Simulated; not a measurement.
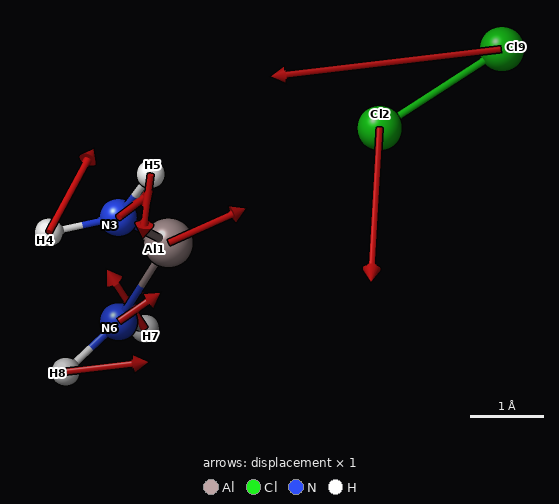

This is a relaxation of AlN$_{2}$H$_{4}$Cl$_{2}$ (multiplicity 2). The starting structure is drawn; red arrows show the displacements, at their true length. The two geometries are superimposed by the best rigid fit.

A ball-and-stick model, seen from a free direction.

The run was meant to prepare an end point of a later path (reaction) calculation, from a guessed geometry; whether the relaxed structure still is that end point isn't judged here.

Theory: UKS B3LYP/def2-SVP.

Input
```yaml
crystal:
  periodic: [false, false, false]
  atoms:
    - { symbol: Al, position_ang: [0.00564, 0.024875, -0.29322] }
    - { symbol: Cl, position_ang: [-0.016933, 0.112524, 3.115193] }
    - { symbol: "N", position_ang: [1.579947, 0.127707, -1.100848] }
    - { symbol: H, position_ang: [1.744637, -0.126608, -2.069332] }
    - { symbol: H, position_ang: [2.458518, 0.261531, -0.611726] }
    - { symbol: "N", position_ang: [-1.567642, -0.135307, -1.088031] }
    - { symbol: H, position_ang: [-2.43869, -0.295814, -0.592871] }
    - { symbol: H, position_ang: [-1.743655, 0.032318, -2.074748] }
    - { symbol: Cl, position_ang: [-0.021821, -0.001226, 5.195582] }
magnetization:
  spin_polarized: true
  initial_magnetization: 1
basis:
  gaussian: { orbitals: def2-SVP }
hamiltonian:
  xc: b3lyp
relax:
  f_tol: 0.03
  max_steps: 50
output:
  orbitals: {}
```

Launched with:
```bash
dft run input.yaml --threads 4 --pin off --max-ram 5120MiB --backend cpu --events-out ev --progress --plain --runs-dir out
```

> Atoms of which element are displaced furthest, and by how much?

Chlorine: up to 3.23 Å, against 1.60 Å for hydrogen.

> What did the optimiser do to the structure, and how much energy did it gain?

Over 35 geometry steps the energy falls by 4.649 eV. Largest force component: 1.9 eV/Å at the start, 0.0074 eV/Å at the end. Cl9 moves most after the best rigid fit: 3.23 Å. By element the largest moves are Cl 3.23 Å, H 1.60 Å, Al 1.23 Å, N 0.80 Å. Among the contacts that change: Al1–Cl9 5.489 → 2.127 Å, Cl2–Cl9 2.084 → 3.680 Å, Al1–Cl2 3.410 → 2.127 Å, Al1–N3 1.772 → 1.873 Å. New bonds form, among them: Al1–Cl2 (3.41 → 2.13 Å), Al1–Cl9 (5.49 → 2.13 Å). Bonds break, among them: Cl2–Cl9 (2.08 → 3.68 Å). Bond angles that change, for instance: N3–Al1–N6 126.2° → 88.8°.

Limits of the set-up: the start holds two separate molecules, 3.4 Å apart at their closest, whose relative position is a soft coordinate and is computed without a dispersion correction.

Time and hardware: the B3LYP/def2-SVP relaxation behind this (9 atoms in its input) took 1.8 min (wall time) on 4 threads of Arm Neoverse V1, with a peak memory of 0.36 GiB. The host was shared, so the time is rough. The program was a development build.
